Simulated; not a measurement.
# Sc3SnMo: what a guessed cell relaxes into

Where does this trial cell of Sc3SnMo go when cell and atoms are let free?

Computed with an electronic-structure code (DFT PBE, scalar-relativistic, plane waves, PAW, unless a step's input says otherwise).

## (1) The starting structure

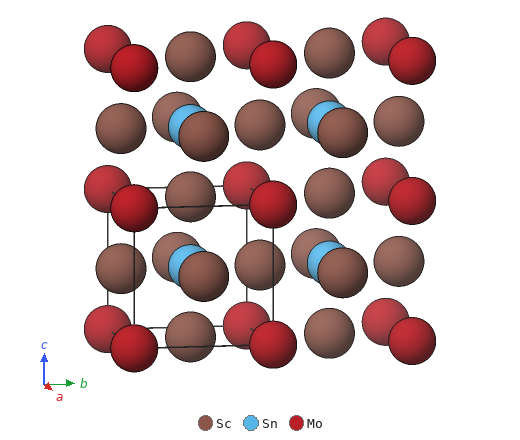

The starting structure, seen slightly off an axis (scandium brown, tin blue, molybdenum red). 1×2×2 cells are drawn. Atoms on the faces are drawn again on the opposite ones.

As a file:

```cif
data_structure
_symmetry_space_group_name_H-M 'Pm-3m'
_symmetry_Int_Tables_number 221
_cell_length_a 4.7790
_cell_length_b 4.7790
_cell_length_c 4.7790
_cell_angle_alpha 90.000
_cell_angle_beta 90.000
_cell_angle_gamma 90.000
_cell_volume 109.15
loop_
_atom_site_label
_atom_site_type_symbol
_atom_site_symmetry_multiplicity
_atom_site_Wyckoff_symbol
_atom_site_fract_x
_atom_site_fract_y
_atom_site_fract_z
_atom_site_occupancy
Sc1 Sc 3 c 0.00000 0.50000 0.50000 1
Sn1 Sn 1 b 0.50000 0.50000 0.50000 1
Mo1 Mo 1 a 0.00000 0.00000 0.00000 1
```

Recipe of the guess: species swapped into a database cell of Ba3PbO (Pm-3m, No. 221), with Sc on the Ba sites, Mo on the Pb sites and Sn on the O sites. Lengths come from tabulated atomic sizes and are only a guess.

## (2) The guess as it stands, on a coarse mesh

The input, input.yaml:

```yaml
crystal:
  lattice:
    - [4.77897488, 0.0, 0.0]
    - [0.0, 4.77897488, 0.0]
    - [0.0, 0.0, 4.77897488]
  atoms:
    - { symbol: Sc, position: [0.0, 0.5, 0.5] }
    - { symbol: Sc, position: [0.5, 0.0, 0.5] }
    - { symbol: Sc, position: [0.5, 0.5, 0.0] }
    - { symbol: Sn, position: [0.5, 0.5, 0.5] }
    - { symbol: Mo, position: [0.0, 0.0, 0.0] }
basis:
  ecutwfc: 420
kpoints:
  mp_grid: { grid: [4, 4, 4] }
hamiltonian:
  xc: pbe
scf:
  occupations: { method: gaussian, width: 0.1 }
  lower_state_search: "off"
output:
  forces: true
  stress: true
  eigenvalues: true
```

The run is started by

```
dft run input.yaml --threads 1 --pin off --max-ram 2048MiB --backend cpu --events-out ev --progress --plain --runs-dir out
```

The program printed, shortened:

```text
Warning: RAYON_NUM_THREADS=1 ignored (pool sized by the plan → 1); use --threads N
[...]
Pseudopotentials: kind: paw
Pseudopotential: Sc, paw, valence charge 11, recommended cutoff 420 eV (normal), Sc.paw
Pseudopotential: Sn, paw, valence charge 14, recommended cutoff 420 eV (normal), Sn.paw
Pseudopotential: Mo, paw, valence charge 14, recommended cutoff 420 eV (normal), Mo.paw
Functional definition: PBE
[...]
Crystal: 5 atoms, lattice volume = 109.145 Å³
Basis set: ecut = 420 eV, 2103 PW (Γ), exchange–correlation on 64×64×64 points (8 copies of the dense FFT grid, shifted against one another)
Bands: 37, of which v1, the nominal top of the filled ones, is band 31 counted from 1 (30 counted from 0)
[...]
SCF converged after 7 iterations
Free energy (F): -17380.001254 eV
[...]
E sigma→0 (E₀):  -17379.973392 eV
Entropy (-TS):   -0.055723 eV (-11.145 meV/atom)
Fermi energy:    11.678582 eV
[...]
--- Forces (eV/Å), atoms counted from 1 ---
  atom   1  Sc     0.00000000     0.00000000    -0.00000000
  atom   2  Sc     0.00000000    -0.00000000     0.00000000
  atom   3  Sc     0.00000000     0.00000000     0.00000000
  atom   4  Sn     0.00000000    -0.00000000     0.00000000
  atom   5  Mo    -0.00000000    -0.00000000     0.00000000
[...]
--- Stress (GPa, compression-positive) ---
       24.712920       0.000000       0.000000
        0.000000      24.712920       0.000000
        0.000000      -0.000000      24.712920
  P = ⅓ Tr σ = 24.7129 GPa (247.129 kbar)
--- Band table (eV; the first three rows and the last of 10) ---
[...]
```

Wall time 2.4 s (1 thread of Arm Neoverse V1, shared host); peak memory 0.38 GiB.

Read-out: pressure 24.7 GPa, largest force 0.00 eV/Å, gap on this mesh none (metal). A guess like this is first relaxed loosely on the coarse mesh.

(Part 1 of 3 ends here.)
